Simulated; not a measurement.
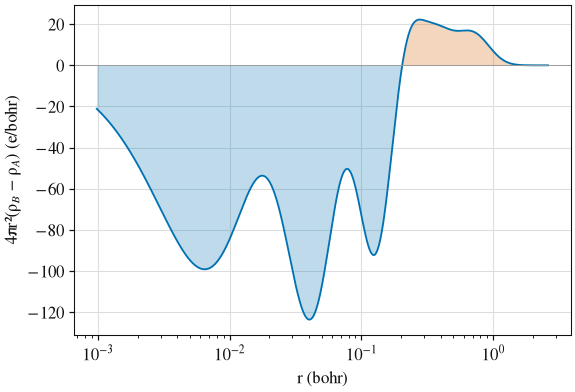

Two nuclei with the same 36 electrons, [Kr], were computed: Np⁵⁷⁺; Sb¹⁵⁺. All numbers are computed, not measured: scalar-relativistic Kohn-Sham, PBE, spin-polarised, spherical densities, finite nucleus (the in-house radial solver).

The plot shows the radial density of run B less that of run A; on the logarithmic r axis, areas aren't charges.

### Which run is A and which is B? Where does the charge move?

A is Np⁵⁷⁺; B is Sb¹⁵⁺. B holds 14 electrons more than A where the difference is positive (most at r = 0.28 bohr) and 14 electrons fewer where it is negative (most at r = 0.040 bohr), with no net change. The larger nuclear charge draws every shell in.

Time and hardware: of two timed runs behind this, the shorter took 0.23 s of wall time and the longer 0.24 s, on one thread (processor not recorded).
